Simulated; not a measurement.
# States layer by layer in 1T-GeF₂ monolayer

The density of states of 1T-GeF₂ monolayer, projected onto the atoms of each layer (PBE-D3(BJ), 24 × 24 k-points in the plane). Symbols along the top name the layers, the dashed line is the valence edge. The brightest or darkest 1 % of values share one colour.

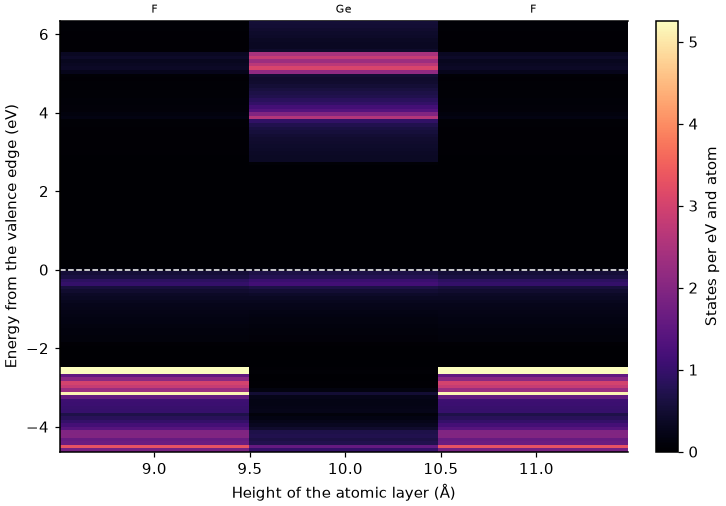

On this mesh of k-points the gap is 2.74 eV, and no layer has states in it. In the top 1 eV of the valence band the Ge layer at 10.0 Å has the most states per atom (0.54 per eV), in the lowest 1 eV of the conduction band the Ge layer at 10.0 Å (0.44). The sheet is a model: the run doesn't tell whether it can be made.

Unless a measurement is named, the values are calculated.

Measured cost: 21 s on 2 threads of Arm Neoverse V2, shared host (SCF, bands and DOS, PBE-D3(BJ), GeF2, 3 atoms, k-mesh 24×24×1, cutoff 420 eV).
